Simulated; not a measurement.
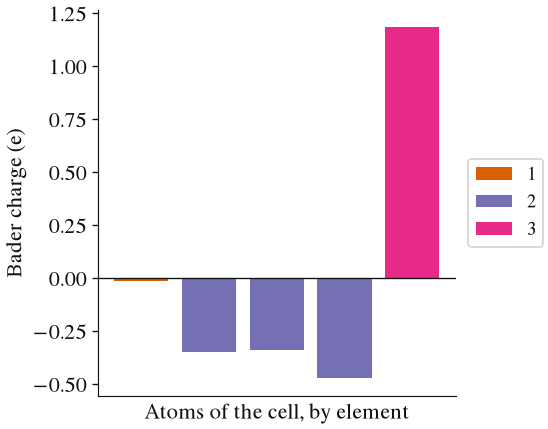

Bader charges of the atoms (positive: electrons lost).

System: TmBRu$_{3}$, space group P1 (No. 1), 5 atoms in the cell.

Computed with an electronic-structure code: DFT with PBE, PAW plane waves, no spin polarisation, 5×5×5 k mesh, 420 eV cutoff, Fermi-Dirac smearing of 0.1 eV.

Which number is which element?

1 is B; 2 is Ru; 3 is Tm. The Bader charges are Tm +1.18 e, B −0.01 e and Ru from −0.47 to −0.34 e.

The open f shell carries no moment in this run, so this isn't likely the ground state. The structure was built from a prototype or by substitution, so it need not be a known phase. The atoms aren't at rest in this cell (largest force 6.1 eV/Å), so the relaxed material can differ. The cell is at 59 GPa in this functional. Spin-orbit coupling is left out, which matters for Tm.

Timing: the run behind this (5 atoms in its input) took 1.8 min (wall time) on one thread (processor not recorded). The program was a development build.
